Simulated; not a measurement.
**Run report: ZnAgH₃, single-point calculation**

The run: single-point calculation of ZnAgH₃ (Pm-3m, 5 atoms in the cell). Method and program: DFT PBEsol, scalar-relativistic, plane waves, PAW, no spin polarisation.

It belongs to a series of runs on one base structure; here: volume × 0.880 of the coarse rest volume.

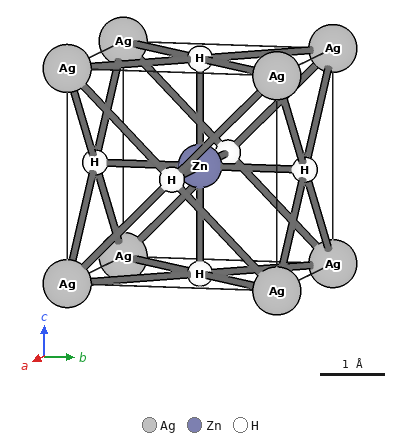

Figure 1. The structure as given in the input (ball-and-stick view of the cell of the calculation, seen slightly off an axis).

**The input**
```yaml
crystal:
  lattice:
    - [3.4391, 0.0, 0.0]
    - [0.0, 3.4391, 0.0]
    - [0.0, 0.0, 3.4391]
  atoms:
    - { symbol: Ag, position: [0.0, 0.0, 0.0] }
    - { symbol: Zn, position: [0.5, 0.5, 0.5] }
    - { symbol: H, position: [0.5, 0.5, 0.0] }
    - { symbol: H, position: [0.5, 0.0, 0.5] }
    - { symbol: H, position: [0.0, 0.5, 0.5] }
basis:
  ecutwfc: 420
kpoints:
  mp_grid: { grid: [10, 10, 10] }
hamiltonian:
  xc: pbesol
scf:
  occupations: { method: fermi_dirac, width: 0.15 }
output:
  forces: true
  stress: true
  eigenvalues: true
```

Run on 1 thread of Arm Neoverse V1, 24 GiB of memory available, shared host.

Command:
```bash
dft run input.yaml --threads 1 --pin off --max-ram 2560MiB --backend cpu --events-out ev --progress --plain --runs-dir out
```

**The program's output**
```
Engine: dft, aarch64-unknown-linux-gnu
Pseudopotentials: kind: paw
Pseudopotential: Ag, paw, valence charge 19, recommended cutoff 420 eV (normal), Ag.paw
Pseudopotential: Zn, paw, valence charge 12, recommended cutoff 420 eV (normal), Zn.paw
Pseudopotential: H, paw, valence charge 1, recommended cutoff 420 eV (normal), H.paw
Functional definition: PBEsol
  exchange = pbesol_x
  correlation = pbesol_c
Crystal: 5 atoms, lattice volume = 40.676 Å³
Basis set: ecut = 420 eV, 799 PW (Γ), exchange–correlation on 48×48×48 points (8 copies of the dense FFT grid, shifted against one another)
Bands: 22, of which v1, the nominal top of the filled ones, is band 17 counted from 1 (16 counted from 0)
Symmetry: 48 space group operations
Space group: Pm-3m (ITA 221), of the structure as read, at distance tolerance 3.4e-5 Å
k-points: 56 of 1000
Non-local potential: Ag, projectors of the file, l = 0: 3, l = 1: 2, l = 2: 2, l = 3: 1
Non-local potential: Zn, projectors of the file, l = 0: 2, l = 1: 2, l = 2: 3, l = 3: 1
Non-local potential: H, projectors of the file, l = 0: 2, l = 1: 1
PAW form: soft (Blöchl's): semilocal exchange-correlation on the pseudo side does not see the compensation charge
PAW frozen core: Ag, regenerated for the run's functional, and the local potential with it (the file was generated under x = pbe(κ = 0.804, μ = 0.2195149727645171), c = pbe(β = 0.06672455060314922))
PAW frozen core: Zn, regenerated for the run's functional, and the local potential with it (the file was generated under x = pbe(κ = 0.804, μ = 0.2195149727645171), c = pbe(β = 0.06672455060314922))
PAW one-centre angular grid: Ag, 590 points (default); XC on 64 Gauss nodes
PAW one-centre angular grid: Zn, 590 points (default); XC on 64 Gauss nodes
PAW one-centre angular grid: H, 110 points (default); XC on 64 Gauss nodes
Initial density: superposition of atomic densities (neutral atoms: chi_scale 0, normalization atom), corrected by the library's trained network
Initial wavefunctions: pseudopotential atomic-orbital guess
Functional: x = pbesol(κ = 0.804, μ = 0.12345679012345678), c = pbesol(β = 0.046)
SCF iter   1: F=—  HF=-10847.297745 eV  |F-HF|=—  |Δ(HF+E_count)|=         —  Δρ=9.86e-3  dr2=1.94e-2  ethr=1.77e-3  ⟨swp⟩=5.2  Hψ=5246  notcnv=0
preconditioner: auto → Kerker (q_TF=auto, 2.648 Å⁻¹)  [metal: Δε(μ)=0.046 eV  Ē_g=11.455 eV  σ=0.150 eV  W_gap=0.08  n_scr=18 (ndim 8)  ℏωp=29.7 eV  f_vac=0.000  D(μ)=0.88/eV (n_scr^D=6)]
SCF iter   2: F=—  HF=-10847.294219 eV  |F-HF|=—  |Δ(HF+E_count)|=   3.53e-3  Δρ=3.28e-3  dr2=2.65e-3  ethr=5.71e-5  ⟨swp⟩=2.4  Hψ=2349  notcnv=0
SCF iter   3: F=—  HF=-10847.293388 eV  |F-HF|=—  |Δ(HF+E_count)|=   8.31e-4  Δρ=2.59e-3  dr2=1.26e-3  ethr=7.80e-6  ⟨swp⟩=2.0  Hψ=1875  notcnv=0
SCF iter   4: F=—  HF=-10847.293077 eV  |F-HF|=—  |Δ(HF+E_count)|=   3.10e-4  Δρ=4.01e-4  dr2=5.77e-5  ethr=3.71e-6  ⟨swp⟩=2.0  Hψ=1533  notcnv=0
SCF iter   5: F=—  HF=-10847.293075 eV  |F-HF|=—  |Δ(HF+E_count)|=   2.36e-6  Δρ=1.95e-4  dr2=1.29e-5  ethr=1.70e-7  ⟨swp⟩=2.1  Hψ=1897  notcnv=0
SCF iter   6: F=—  HF=-10847.293075 eV  |F-HF|=—  |Δ(HF+E_count)|=   1.09e-7  Δρ=3.23e-5  dr2=4.62e-7  ethr=3.81e-8  ⟨swp⟩=2.3  Hψ=1912  notcnv=0
SCF iter   7: F=-10847.293075 eV  HF=-10847.293075 eV  |F-HF|=6.39e-9  |Δ(HF+E_count)|=   3.68e-7  Δρ=1.47e-5  dr2=5.65e-8  ethr=2.94e-10  ⟨swp⟩=5.1  Hψ=5133  notcnv=0
SCF 1 converged in 7 iterations: F = -10847.293075 eV  dr2 = 5.65e-8
  greatest PAW one-centre occupation: 1.001 electrons in one spin orbital (limit 2), on the Ag atom at site 0 (counted from 0), in its partial waves of l = 0
SCF converged after 7 iterations
Free energy (F): -10847.293075 eV
Harris-Foulkes:  -10847.293075 eV  (|F-HF|=6.39e-9)
Internal energy: -10847.232063 eV  (E = F + TS)
E sigma→0 (E₀):  -10847.262569 eV
Entropy (-TS):   -0.061013 eV (-12.203 meV/atom)
Fermi energy:    12.564555 eV
--- Per-component energies (eV) ---
  E_band       = -255.645088
  E_kinetic    = 703.198948
  E_local      = -4141.944431  (includes V_loc(G=0)·N_el)
  E_nonlocal   = 701.619094
  E_hartree    = 1804.975833
  E_xc         = -347.227698
  E_vxc        = -323.164218  (∫ρ·V_xc dr)
  E_paw        = -5625.115547  (= ΣΔE_a)
  E_vpaw       = -805.307785  (= ΣTr[D̂ρ^β])
  E_aug_tail   = -0.003447  (compensation charges beyond the density's cutoff)
  E_ewald      = -3943.854909
  E_core_change = 1.120094  (= ΣΔE_core)
  E_smearing   = -0.061013  (= −TS)
  E_closure    = 0.000000  (closes the sum)
  Σ components = -10847.293075   (vs F -10847.293075, Δ=0.00e0)
--- Forces (eV/Å), atoms counted from 1 ---
  atom   1  Ag    -0.00000000     0.00000000    -0.00000000
  atom   2  Zn     0.00000000    -0.00000000    -0.00000000
  atom   3  H      0.00000000    -0.00000000     0.00000000
  atom   4  H      0.00000000     0.00000000     0.00000000
  atom   5  H      0.00000000     0.00000000     0.00000000
  max |Σ_I F_I| component: 2.06e-29 eV/Å
--- Stress (GPa, compression-positive) ---
       13.295530       0.000000      -0.000000
        0.000000      13.295530       0.000000
        0.000000       0.000000      13.295530
  P = ⅓ Tr σ = 13.2955 GPa (132.955 kbar)
--- Band table (eV; the first three rows and the last of 56) ---
  k-point 0: bands = ["-79.5916", "-43.1394", "-43.1394", "-43.1394", "0.4807", "3.2541", "3.2541", "4.5811", "4.5811", "4.5811", "7.1028", "7.1028", "8.1185", "8.1185", "8.1185", "13.4196", "13.4196", "14.9360", "14.9360", "14.9360", "17.1067", "26.9616"]
  k-point 1: bands = ["-79.5916", "-43.1404", "-43.1393", "-43.1393", "0.6044", "3.2738", "3.2912", "4.5751", "4.5751", "4.5858", "7.1002", "7.1069", "8.0552", "8.0552", "8.1150", "12.1658", "13.3577", "15.1536", "15.1536", "15.4092", "18.1231", "26.0249"]
  k-point 2: bands = ["-79.5915", "-43.1429", "-43.1391", "-43.1391", "0.9636", "3.3258", "3.3964", "4.5593", "4.5593", "4.5982", "7.0214", "7.1181", "7.8990", "7.8990", "8.1057", "10.4705", "13.1929", "15.6729", "15.7703", "15.7703", "20.2817", "23.8913"]
  k-point 55: bands = ["-79.5906", "-43.1478", "-43.1478", "-43.1478", "4.3448", "4.3448", "4.3448", "4.5760", "4.5760", "5.1312", "5.1312", "5.1312", "8.4258", "8.4258", "10.6366", "10.6366", "10.6366", "10.8567", "14.3261", "14.3261", "14.3261", "15.8565"]
```

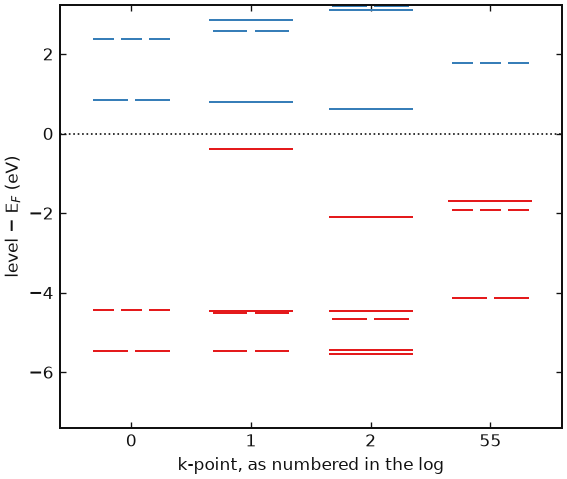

Figure 2. Kohn–Sham levels near the Fermi level (dotted) at the few k-points that the log prints; levels within 0.02 eV of each other stand side by side. The system is metallic on the full mesh.

**Key numbers**

```json
{"quantity": "outcome", "value": "converged"}
{"quantity": "space group (tolerance 0.01 Å)", "value": "Pm-3m (221)"}
{"quantity": "electrons treated", "value": "34"}
{"quantity": "free energy", "value": "−10847.2931 eV"}
{"quantity": "Fermi energy", "value": "12.565 eV"}
{"quantity": "gap on the k-point mesh", "value": "none (metallic)"}
{"quantity": "pressure", "value": "13.30 GPa"}
{"quantity": "largest force (length of the vector)", "value": "under 0.001 eV/Å"}
{"quantity": "wall time", "value": "3 s"}
{"quantity": "peak memory", "value": "0.33 GiB"}
```

**Notes**

The cell is under a pressure of 13.3 GPa at this level, so it is not at its equilibrium volume.
